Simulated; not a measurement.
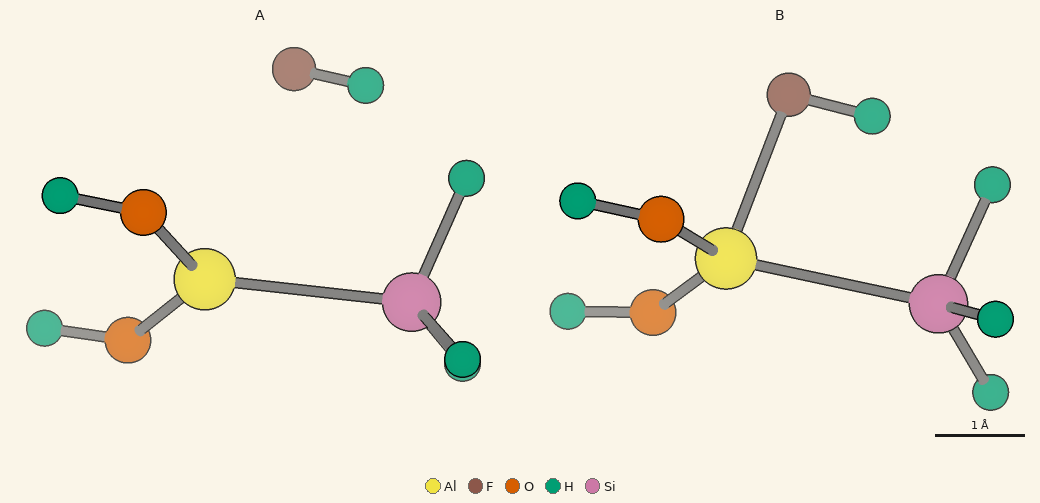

Two geometries of AlSiH6O2F, drawn at one scale. One is the start of a relaxation, the other its converged end. Style: ball-and-stick. Shown face on.

Theory: RKS revPBE-D4/def2-SVP. Settings: no spin polarisation; force threshold 0.03 eV/Å; at most 50 steps.

Question: Which one is relaxed?

Answer: Structure B is the relaxed one. The run was meant to prepare an end point of a later path (reaction) calculation, from a guessed geometry; whether the relaxed structure still is that end point isn't judged here. After 14 accepted moves (15 points after the start) the energy has fallen by 0.258 eV. The largest force component goes from 0.85 to 0.0087 eV/Å. The line search rejected the trial step at point 4 of the run, counted from 0. The largest move after the best rigid fit is that of the F atom, 0.63 Å. Largest moves by element: F 0.63 Å, H 0.52 Å, O 0.36 Å, Al 0.25 Å, Si 0.08 Å. Some distances before and after: Al–F 2.880 → 2.101 Å, Al–Si 2.350 → 2.455 Å, F–H 0.936 → 0.976 Å, H–Si 1.529 → 1.556 Å. New bonds form, among them: Al–F (2.88 → 2.10 Å). Among the angles between lasting bonds that change: Al–Si–H 107.6° → 100.7°, Al–Si–H 114.2° → 119.2°, Al–Si–H 116.5° → 119.1°. Among other motions, groups turn about Al–Si by about 25°. The run took 9.1 s on 4 threads of AMD EPYC 9R45 96-Core Processor (Zen 5), with other jobs on the host, peak memory 0.17 GiB.
